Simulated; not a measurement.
## Quasiparticle gap of CsH (rocksalt (001) film, 5 layers)

How far does one-shot GW move the LDA gap of CsH (rocksalt (001) film, 5 layers)?

Method: LDA, then G0W0 on it, plane waves, PAW.

## (1) The starting structure

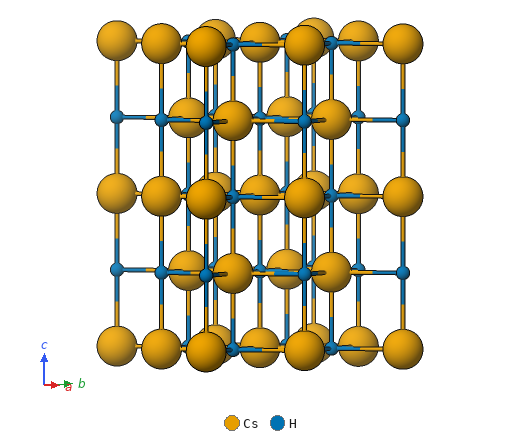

The starting structure, seen from the side, with the c axis up (caesium orange, hydrogen blue). 2×2×1 cells are drawn. Some periodic images of atoms are drawn too.

The cell holds 10 atoms: 5 Cs and 5 H. Cell: a = 4.509 Å, b = 4.509 Å, c = 52.700 Å, α = 90.0°, β = 90.0°, γ = 90.0°. It derives from CsH. Vacuum lies along c.

The start is a generated structure, not a measured one. Spin-orbit coupling is left out unless a step names it. The default PAW set here is soft_2. Its files were made with PBE. The Coulomb interaction is cut off across the vacuum.

## (2) Relaxation

A relaxation at this level of theory: leftover forces would pass straight into the levels.

This step: DFT, LDA, plane waves, PAW.

input.yaml

```yaml
crystal:
  lattice:
    - [4.5085128368, 0.0, 0.0]
    - [0.0, 4.5085128368, 0.0]
    - [0.0, 0.0, 52.7]
  atoms:
    - { symbol: Cs, position: [0.0, 0.0, 0.3790132827] }
    - { symbol: H, position: [0.5, 0.5, 0.3790132827] }
    - { symbol: Cs, position: [0.5, 0.5, 0.4395066413] }
    - { symbol: H, position: [0.0, 0.0, 0.4395066413] }
    - { symbol: Cs, position: [0.0, 0.0, 0.5] }
    - { symbol: H, position: [0.5, 0.5, 0.5] }
    - { symbol: Cs, position: [0.5, 0.5, 0.5604933587] }
    - { symbol: H, position: [0.0, 0.0, 0.5604933587] }
    - { symbol: Cs, position: [0.0, 0.0, 0.6209867173] }
    - { symbol: H, position: [0.5, 0.5, 0.6209867173] }
  periodic: [true, true, false]
kpoints:
  mp_grid: { grid: [6, 6, 1] }
hamiltonian:
  xc: lda
scf:
  occupations: { method: fermi_dirac, width: 0.02 }
relax:
  f_tol: 0.02
  max_steps: 100
output:
  write_density: true
  write_potential: true
  elf: true
  volumetric_format: npy
```

Run with:

```
$ dft run input.yaml --threads 4 --pin off --max-ram 17510MiB --backend cpu --events-out ev --progress --plain --runs-dir out
```

Numbers of over 12 decimals in the logs are rounded to 6 here.

Output:

```text
Engine: dft, aarch64-unknown-linux-gnu
Pseudopotentials: kind: paw
Pseudopotential: Cs, paw, valence charge 9, recommended cutoff 420 eV (normal), Cs.paw
Pseudopotential: H, paw, valence charge 1, recommended cutoff 420 eV (normal), H.paw
Functional definition: SPW92
  exchange = slater_x
  correlation = pw_c
Crystal: 10 atoms, lattice volume = 1071.216 Å³
Basis set: ecut = 420 eV, 20993 PW (Γ)
Bands: 35, of which v1, the nominal top of the filled ones, is band 25 counted from 1 (24 counted from 0)
Symmetry: 16 space group operations
Space group: P4/mmm (ITA 123), of the structure as read, at distance tolerance 1.0e-4 Å
k-points: 10 of 36
Non-local potential: Cs, projectors of the file, l = 0: 3, l = 1: 2, l = 2: 2, l = 3: 2
Non-local potential: H, projectors of the file, l = 0: 2, l = 1: 1
PAW form: soft (Blöchl's): semilocal exchange-correlation on the pseudo side does not see the compensation charge
PAW frozen core: Cs, regenerated for the run's functional, and the local potential with it (the file was generated under x = pbe(κ = 0.804, μ = 0.219515), c = pbe(β = 0.066725))
PAW one-centre angular grid: Cs, 194 points (default); XC on 64 Gauss nodes
PAW one-centre angular grid: H, 110 points (default); XC on 64 Gauss nodes
Initial density: superposition of atomic densities (neutral atoms: chi_scale 0, normalization atom), corrected by the library's trained network
Initial wavefunctions: pseudopotential atomic-orbital guess
Functional: x = slater, c = lda
SCF iter   1: F=—  HF=-27604.129750 eV  |F-HF|=—  |Δ(HF+E_count)|=         —  Δρ=4.32e-3  dr2=2.31e-1  ethr=1.77e-3  ⟨swp⟩=20.0  Hψ=3343  notcnv=0  defer=2
preconditioner: auto → Resta (q_TF=auto, 1.637 Å⁻¹)  ε∞=1.5  [insulator: Δε(μ)=1.731 eV  Ē_g=9.936 eV  σ=0.020 eV  W_gap=1.00  n_scr=86 (ndim 8)  ℏωp=7.2 eV  f_vac=0.676  D(μ)=0.00/eV (n_scr^D=0)  ε∞_Penn≈1.5  vacuum switching on, ρ_ref=7.2e-3 e/Å³]
SCF iter   2: F=—  HF=-27604.053406 eV  |F-HF|=—  |Δ(HF+E_count)|=   7.63e-2  Δρ=1.04e-3  dr2=1.11e-2  ethr=4.61e-4  ⟨swp⟩=2.4  Hψ=548  notcnv=0  defer=39
SCF iter   3: F=—  HF=-27604.051996 eV  |F-HF|=—  |Δ(HF+E_count)|=   1.41e-3  Δρ=2.40e-4  dr2=7.23e-4  ethr=2.22e-5  ⟨swp⟩=3.6  Hψ=676  notcnv=0  defer=42
SCF iter   4: F=—  HF=-27604.052176 eV  |F-HF|=—  |Δ(HF+E_count)|=   1.80e-4  Δρ=8.28e-5  dr2=8.21e-5  ethr=1.45e-6  ⟨swp⟩=3.3  Hψ=767  notcnv=0  defer=42
iter 5 did not close the SCF: its close was put off for the readings that it lacked (scf_convergence_deferred on its scf_iter line)
SCF iter   5: F=-27604.052190 eV  HF=-27604.052195 eV  |F-HF|=5.26e-6  |Δ(HF+E_count)|=   1.90e-5  Δρ=2.18e-5  dr2=7.06e-6  ethr=1.64e-7  ⟨swp⟩=2.9  Hψ=593  notcnv=0  defer=42
SCF iter   6: F=-27604.052191 eV  HF=-27604.052193 eV  |F-HF|=1.95e-6  |Δ(HF+E_count)|=   1.74e-6  Δρ=7.29e-6  dr2=2.32e-6  ethr=1.41e-8  ⟨swp⟩=11.3  Hψ=3013  notcnv=0
SCF 1 converged in 6 iterations: F = -27604.052191 eV  dr2 = 2.32e-6
  greatest PAW one-centre occupation: 0.929 electrons in one spin orbital (limit 2), on the Cs atom at site 6 (counted from 0), in its partial waves of l = 0
relax step   1: F+E_penalty+E_count = -27604.05219139 eV  Δ(F+E_penalty+E_count) = +0.000e0 eV  max|allowed force component| = 1.228e-1 eV/Å  Δτ_max = 0.0000 Å  (6 SCF iters, dr2 threshold 1.00e-5 eV, accepted)
[...]
relax step   2: F+E_penalty+E_count = -27604.10094719 eV  Δ(F+E_penalty+E_count) = -4.876e-2 eV  max|allowed force component| = 7.181e-2 eV/Å  Δτ_max = 0.1912 Å  (6 SCF iters, dr2 threshold 9.43e-7 eV, accepted)
[...]
relax step   3: F+E_penalty+E_count = -27604.11648671 eV  Δ(F+E_penalty+E_count) = -1.554e-2 eV  max|allowed force component| = 5.438e-2 eV/Å  Δτ_max = 0.1723 Å  (7 SCF iters, accepted)
[...]
relax step   4: F+E_penalty+E_count = -27604.12203354 eV  Δ(F+E_penalty+E_count) = -5.547e-3 eV  max|allowed force component| = 2.286e-2 eV/Å  Δτ_max = 0.1087 Å  (6 SCF iters, dr2 threshold 1.01e-6 eV, accepted)
[...]
relax step   5: F+E_penalty+E_count = -27604.12280473 eV  Δ(F+E_penalty+E_count) = -7.712e-4 eV  max|allowed force component| = 3.034e-3 eV/Å  Δτ_max = 0.0223 Å  (6 SCF iters, accepted)
NSCF: frozen V_eff on 10 k-points
the band table was solved once a step of the walk had ended and its energy, with any forces and stress, was formed, with the checks that follow a solve (3034 applications of the Hamiltonian). They found nothing against the state; the energy, forces and stress were not computed again (output.eigenvalues in the input reference)
WARN: The output density's exchange-correlation potential varies sharply where the density is thin. Do not read a vacuum level from v_tot or v_xc, or from such a field of the output density. On a cell that repeats whose density bears no net charge and no dipole along the vacuum's axis use v_es (v_loc + v_h of the components); under efield.dipole_correction with no amplitude use v_es + v_field, which holds any externa [...]
SCF converged after 6 iterations
Free energy (F): -27604.122805 eV
Harris-Foulkes:  -27604.122805 eV  (|F-HF|=2.34e-9)
Internal energy: -27604.122805 eV  (E = F + TS)
E sigma→0 (E₀):  -27604.122805 eV
Fermi energy:    -2.339307 eV
--- Per-component energies (eV) ---
  E_band       = -640.573015
  E_kinetic    = 774.421795
  E_local      = -92594.161504  (includes V_loc(G=0)·N_el)
  E_nonlocal   = 168.906260
  E_hartree    = 45908.607975
  E_xc         = -906.612651
  E_vxc        = -688.629391  (∫ρ·V_xc dr)
  E_paw        = -24516.403692  (= ΣΔE_a)
  E_vpaw       = -118.323273  (= ΣTr[D̂ρ^β])
  E_aug_tail   = -0.005057  (compensation charges beyond the density's cutoff)
  E_ewald      = 43559.771287
  E_core_change = 1.352781  (= ΣΔE_core)
  E_smearing   = -0.000000  (= −TS)
  E_closure    = 0.000000  (closes the sum)
  Σ components = -27604.122805   (vs F -27604.122805, Δ=0.00e0)
--- Forces (eV/Å), atoms counted from 1 ---
  atom   1  Cs     0.00000000     0.00000000    -0.00095945
  atom   2  H      0.00000000    -0.00000000    -0.00303446
  atom   3  Cs     0.00000000     0.00000000    -0.00106978
  atom   4  H      0.00000000     0.00000000    -0.00099309
  atom   5  Cs     0.00000000    -0.00000000     0.00000000
  atom   6  H      0.00000000     0.00000000     0.00000000
  atom   7  Cs     0.00000000     0.00000000     0.00106978
  atom   8  H      0.00000000     0.00000000     0.00099309
  atom   9  Cs     0.00000000     0.00000000     0.00095945
  atom  10  H      0.00000000    -0.00000000     0.00303446
  max |Σ_I F_I| component: 8.67e-19 eV/Å
--- Band table (eV; the first three rows and the last of 10) ---
  k-point 0: bands = [... 21 lower, -4.7771, -4.6611, -4.4168, -4.3972, -0.7341 (-0.7343°), -0.7337 (-0.7339°), -0.6264 (-0.6264°), -0.2612 (-0.2612°), ... 6 higher]
  k-point 1: bands = [... 21 lower, -4.5238, -4.4611, -4.2020, -4.1643, -0.6456 (-0.6456°), -0.6341 (-0.6342°), -0.4284 (-0.4284°), -0.1515 (-0.1517°), ... 6 higher]
  k-point 2: bands = [... 21 lower, -4.0436, -3.9653, -3.7368, -3.6448, -0.9589 (-0.9589°), -0.9208 (-0.9208°), -0.6369 (-0.6369°), -0.4265 (-0.4265°), ... 6 higher]
  k-point 9: bands = [... 21 lower, -4.6185, -4.3307, -4.2183, -4.0614, -0.4294, -0.4294, -0.0102, -0.0102, ... 6 higher]
  ° read free of the cell's end (the report's vacuum.weakly_bound_levels)
  °? not known for the slab's own: over its row's bound_up_to_ev there, or no deeper under its free states than its continued_xc_part_ev in size
--- Relaxed structure (5 steps of the walk, 5 accepted, 0 SCFs on fresh bases) ---
  F+E_penalty+E_count = -27604.12280473 eV   max|allowed force component| = 3.034e-3 eV/Å
  cell:  # Å, volume = 1071.2165 Å³
    - [4.5085128368, 0.0, 0.0]
    - [0.0, 4.5085128368, 0.0]
    - [0.0, 0.0, 52.7]
  atoms:
    - { symbol: Cs, position: [0, 0, 0.385141] }
    - { symbol: H, position: [0.5, 0.5, 0.386235] }
    - { symbol: Cs, position: [0.5, 0.5, 0.442663] }
    - { symbol: H, position: [0, 0, 0.441938] }
    - { symbol: Cs, position: [0, 0, 0.5] }
    - { symbol: H, position: [0.5, 0.5, 0.5] }
    - { symbol: Cs, position: [0.5, 0.5, 0.557337] }
    - { symbol: H, position: [0, 0, 0.558062] }
    - { symbol: Cs, position: [0, 0, 0.614859] }
    - { symbol: H, position: [0.5, 0.5, 0.613765] }
```

The job ended after 33 s (4 threads of Arm Neoverse V2, shared host; peak memory 1.5 GiB).

Relaxation path:

| step | energy less that of the first step (eV) | largest force component (eV/Å) |
| --- | --- | --- |
| 1 | 0.0000 | 0.1228 |
| 2 | -0.0488 | 0.0718 |
| 3 | -0.0643 | 0.0544 |
| 4 | -0.0698 | 0.0229 |
| 5 | -0.0706 | 0.0030 |

Forces are held to the 16 operations that the run works with; a distortion that breaks them can't arise in this run.

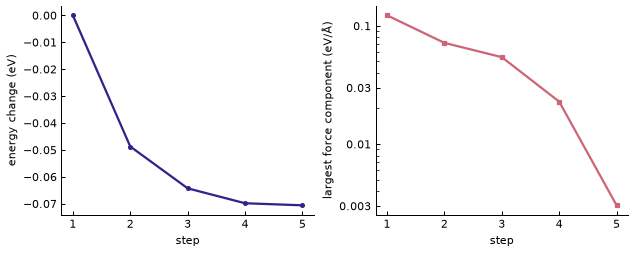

Energy and largest force along the relaxation.

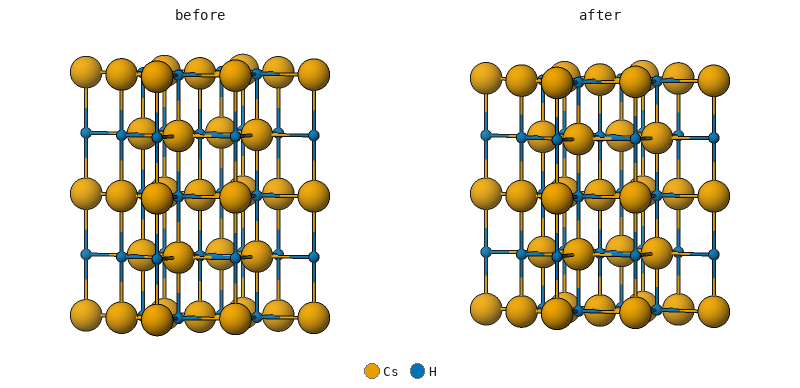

The structure before and after the relaxation, drawn at the same scale.

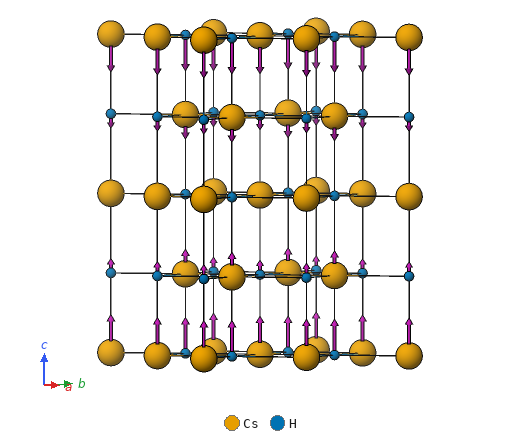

Displacements in the relaxation, exaggerated; the longest in the cell stands for 0.38 Å. 2×2×1 cells are drawn. Some periodic images of atoms are drawn too.

The atoms that moved most (Å):

| atom | dx | dy | dz | length |
| --- | --- | --- | --- | --- |
| H10 | 0.000 | 0.000 | -0.381 | 0.381 |
| H2 | 0.000 | 0.000 | 0.381 | 0.381 |
| Cs9 | 0.000 | 0.000 | -0.323 | 0.323 |
| Cs1 | 0.000 | 0.000 | 0.323 | 0.323 |
| Cs3 | 0.000 | 0.000 | 0.166 | 0.166 |
| Cs7 | 0.000 | 0.000 | -0.166 | 0.166 |
| H4 | 0.000 | 0.000 | 0.128 | 0.128 |
| H8 | 0.000 | 0.000 | -0.128 | 0.128 |

## (3) The LDA band structure

Levels along a band path, at the cheap level, show where the edges lie and whether the meshes to come will hold them.

The cell differs from the one that the last finished run ended in (c 52.700 → 47.400 Å).

input.yaml

```yaml
crystal:
  lattice:
    - [4.5085128368, 0.0, 0.0]
    - [0.0, 4.5085128368, 0.0]
    - [0.0, 0.0, 47.4]
  atoms:
    - { symbol: Cs, position: [0.0, 0.0, 0.3722986079] }
    - { symbol: H, position: [0.5, 0.5, 0.3735148479] }
    - { symbol: Cs, position: [0.5, 0.5, 0.4362516392] }
    - { symbol: H, position: [0.0, 0.0, 0.4354455591] }
    - { symbol: Cs, position: [0.0, 0.0, 0.5] }
    - { symbol: H, position: [0.5, 0.5, 0.5] }
    - { symbol: Cs, position: [0.5, 0.5, 0.5637483608] }
    - { symbol: H, position: [0.0, 0.0, 0.5645544409] }
    - { symbol: Cs, position: [0.0, 0.0, 0.6277013921] }
    - { symbol: H, position: [0.5, 0.5, 0.6264851521] }
  periodic: [true, true, false]
kpoints:
  mp_grid: { grid: [4, 4, 1] }
  band_path:
    path: [[0, 0, 0], [0.5, 0, 0], [0.5, 0.5, 0], [0, 0.5, 0], [0, 0, 0]]
    npoints: 10
hamiltonian:
  xc: lda
scf:
  occupations: { method: fermi_dirac, width: 0.02 }
  n_extra_bands: 7
output:
  eigenvalues: true
  forces: true
  stress: true
  write_density: true
  write_potential: true
  elf: true
  volumetric_format: npy
```

Output:

```text
[...]
Crystal: 10 atoms, lattice volume = 963.485 Å³
Basis set: ecut = 420 eV, 18927 PW (Γ)
Bands: 32, of which v1, the nominal top of the filled ones, is band 25 counted from 1 (24 counted from 0)
Symmetry: 16 space group operations
[...]
k-points: 6 of 16
[...]
SCF iter   1: F=—  HF=-27604.188403 eV  |F-HF|=—  |Δ(HF+E_count)|=         —  Δρ=4.39e-3  dr2=2.08e-1  ethr=1.77e-3  ⟨swp⟩=23.7  Hψ=1884  notcnv=0
[...]
SCF iter   8: F=-27604.119534 eV  HF=-27604.119534 eV  |F-HF|=3.79e-9  |Δ(HF+E_count)|=   9.47e-8  Δρ=4.64e-7  dr2=5.11e-9  ethr=2.00e-10  ⟨swp⟩=38.2  Hψ=2040  notcnv=0
SCF 1 converged in 8 iterations: F = -27604.119534 eV  dr2 = 5.11e-9
[...]
NSCF: frozen V_eff on 41 k-points
[...]
SCF converged after 8 iterations
Free energy (F): -27604.119534 eV
[...]
Internal energy: -27604.119534 eV  (E = F + TS)
E sigma→0 (E₀):  -27604.119534 eV
Fermi energy:    -2.337689 eV
[...]
--- Forces (eV/Å), atoms counted from 1 ---
  atom   1  Cs     0.00000000     0.00000000    -0.00168976
  atom   2  H      0.00000000     0.00000000    -0.00220837
  atom   3  Cs     0.00000000     0.00000000    -0.00071450
  atom   4  H      0.00000000     0.00000000    -0.00139837
  atom   5  Cs    -0.00000000     0.00000000     0.00000000
  atom   6  H      0.00000000     0.00000000     0.00000000
  atom   7  Cs     0.00000000     0.00000000     0.00071450
  atom   8  H      0.00000000     0.00000000     0.00139837
  atom   9  Cs     0.00000000     0.00000000     0.00168976
  atom  10  H      0.00000000     0.00000000     0.00220837
  max |Σ_I F_I| component: 4.34e-19 eV/Å
--- 2D stress c σ (N/m, compression-positive) ---
       -2.222931       0.000000       0.000000
        0.000000      -2.222931       0.000000
        0.000000       0.000000       0.000000
  P = ½ c Tr σ = -2.2229 N/m
--- Band table (eV; the first three rows and the last of 6) ---
  k-point 0: bands = [... 21 lower, -4.7754, -4.6592, -4.4149, -4.3951, -0.7325 (-0.7338°), -0.7321 (-0.7334°), -0.6257 (-0.6257°), -0.2606 (-0.2605°), ... 3 higher]
  k-point 1: bands = [... 21 lower, -4.2560, -4.2539, -3.9755, -3.9156, -0.6931 (-0.6932°), -0.6283 (-0.6285°), -0.4671 (-0.4671°), -0.1975 (-0.1983°), ... 3 higher]
  k-point 2: bands = [... 21 lower, -3.8718, -3.6039, -3.4789, -3.3141, -1.3571, -1.3277, -0.8769, -0.8331, ... 3 higher]
  k-point 5: bands = [... 21 lower, -4.6162, -4.3290, -4.2161, -4.0591, -0.4287, -0.4287, -0.0096, -0.0096, ... 3 higher]
  ° read free of the cell's end (the report's vacuum.weakly_bound_levels)
```

The job ended after 17 s (4 threads; peak memory 1.4 GiB).

This step gave:

```yaml
filled_bands: 25
gap: 1.957 eV
valence_top_at: X
conduction_bottom_at: X
least_direct_gap: 1.957 eV
cell_height: 47.40 Å
thickness_between_outer_atoms: 12.11 Å
ionisation_potential_top_face: 3.314 eV
electron_affinity_top_face: 1.357 eV
```

The gap is direct, at (0.500, 0.000, 0.000).

Electronic bands along the path, in eV, zero at the top of the highest nominally filled band:

| point | band 22 | band 23 | band 24 | band 25 | band 26 | band 27 | band 28 | band 29 |
| --- | --- | --- | --- | --- | --- | --- | --- | --- |
| Γ | -1.46 | -1.34 | -1.10 | -1.08 | 2.58 | 2.58 | 2.69 | 3.05 |
| X | -0.56 | -0.29 | -0.16 | 0.00 | 1.96 | 1.99 | 2.44 | 2.48 |
| S | -1.30 | -1.01 | -0.90 | -0.74 | 2.89 | 2.89 | 3.30 | 3.30 |
| Y | -0.56 | -0.29 | -0.16 | 0.00 | 1.96 | 1.99 | 2.44 | 2.48 |
| Γ | -1.46 | -1.34 | -1.10 | -1.08 | 2.58 | 2.58 | 2.69 | 3.05 |

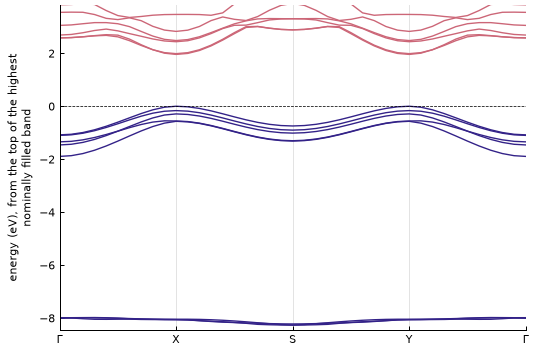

Electronic bands along the path; lines of filled and empty bands in two colours.

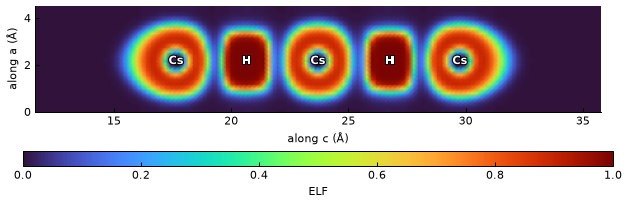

ELF in the ca plane at fractional y = 0.000, with atoms of Cs and H within 0.2 Å of it. It is the smooth field of the valence electrons, not physical close to the nuclei. The map starts off the cell's origin, so that atoms lie inside it. The far vacuum is left out of the map.

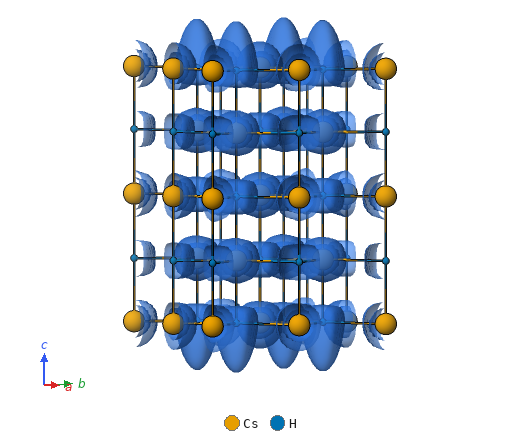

Surface of ELF = 0.85. 2×2×1 cells are drawn.

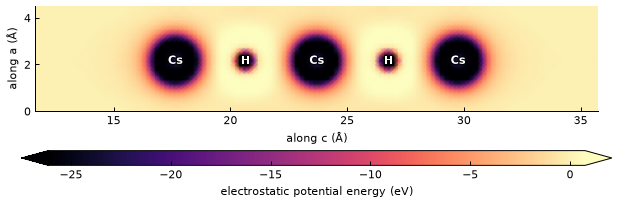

Electrostatic potential energy in the ca plane at fractional y = 0.000, with atoms of Cs and H within 0.2 Å of it. With pseudopotentials it is smooth inside the atoms' cores, unlike the true potential. The map starts off the cell's origin, so that atoms lie inside it. The far vacuum is left out of the map.

[end of part 1 of 2]

[Paths, hosts, dates, memory and timing lines, banners, echoed tables and standing remarks are left out of the program output.]

[Logs are printed without paths, hosts, clocks, repeated set-up lines and the standing remarks that a program may print on its own settings, such as how far it seeks lower states.]

[Runs of the session that timed out or met a known fault of the program may be left out.]

[Cells called generated may have been cut or substituted from an entry of the Crystallography Open Database or the Materials Project.]

[Hosts, paths, dates, database ids (printed as entryN), source tags and the programs' standing remarks are cut or masked in the printed files.]
